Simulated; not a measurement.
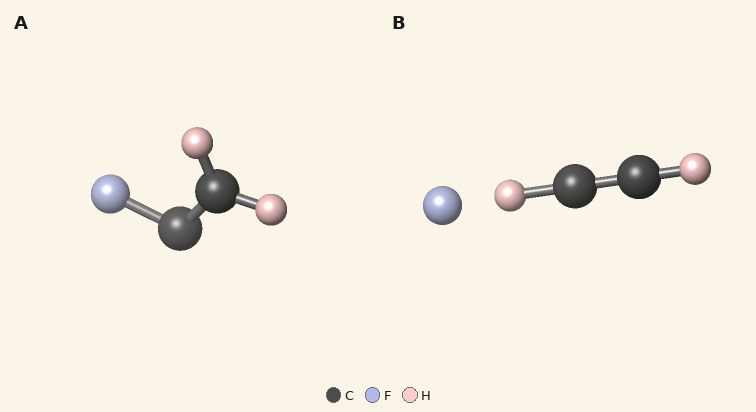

2 stationary structures of one formula. The species has charge −1 and is a spin singlet. Geometries: PBE-D4/def2-SVPD. Electronic energies: PBE-D4/def2-SVPD, without zero-point energy. No frequency run is at hand to confirm each as a minimum.

Rank them by energy, lowest first.

Answer. B is lowest (C∞v); A lies 74.7 kJ/mol above it (Cs).

Cost: of two timed runs behind this (inputs of 5 atoms), the shorter needed 5.5 s of wall time and the longer 14 s, on 2 threads of Arm Neoverse V2. The hosts were shared, so the times are rough. The program was a development build.
